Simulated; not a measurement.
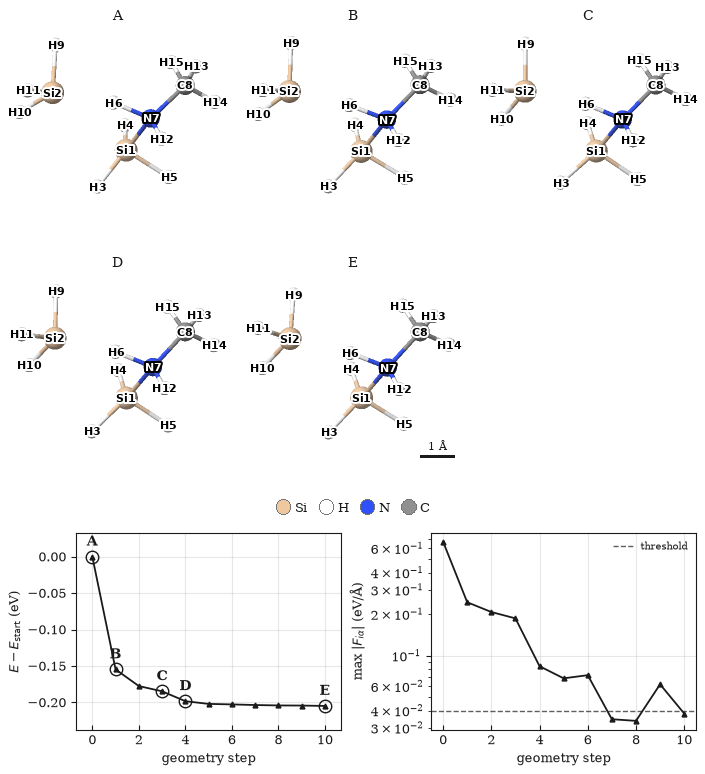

Frames of a constrained relaxation of CH$_{11}$NSi$_{2}$, marked on the history of the run. Style: ball-and-stick. Shown at a tilt.

The reaction that was planned forms Si1–N7, Si2–H6 and breaks Si1–Si2, H6–N7 (atoms numbered from 1 in input order).

Computed with an electronic-structure code, RKS PBE0-D4/def2-SVP. Settings: held fixed: the distance between atoms 1 (Si) and 7 (N), the distance between atoms 2 (Si) and 6 (H), the distance between atoms 1 (Si) and 2 (Si), the distance between atoms 6 (H) and 7 (N), counting from 1; force threshold 0.04 eV/Å; at most 150 steps.

Describe the path.

The largest move after the best rigid fit is that of H10, 0.36 Å. Largest moves by element: H 0.36 Å, Si 0.11 Å, N 0.09 Å, C 0.04 Å. Some distances before and after: Si2–H10 1.468 → 1.514 Å, Si2–H11 1.478 → 1.516 Å, Si1–H4 1.455 → 1.486 Å, Si1–H3 1.454 → 1.482 Å. Among the angles between lasting bonds that change: H3–Si1–H4 130.5° → 119.9°, H3–Si1–H5 99.0° → 105.7°, H4–Si1–H5 98.4° → 104.8°. Over 10 geometry steps the energy falls by 0.205 eV. Largest force component left free by the constraints: 0.67 eV/Å at the start, 0.038 eV/Å at the end. The forces were under the threshold at step 7 (counted from 0), but the run went on from there. The run took 14 s on 8 threads of Arm Neoverse V1, on a shared host. From step 0 to 1: H4 moves most (0.15 Å), energy −0.155 eV. From step 1 to 3: H10 moves most (0.29 Å), energy −0.030 eV. From step 3 to 4: H atoms move most (0.08 Å), energy −0.014 eV. From step 4 to 10: H9 moves most (0.20 Å), energy −0.007 eV.

```
step  E − E(0), eV  largest force component, eV/Å
   0        0.0000                         0.6688
   1       -0.1547                         0.2437
   2       -0.1776                         0.2070
   3       -0.1848                         0.1862
   4       -0.1983                         0.0839
   5       -0.2020                         0.0685
   6       -0.2027                         0.0722
   7       -0.2036                         0.0346
   8       -0.2042                         0.0337
   9       -0.2043                         0.0620
  10       -0.2049                         0.0381
```
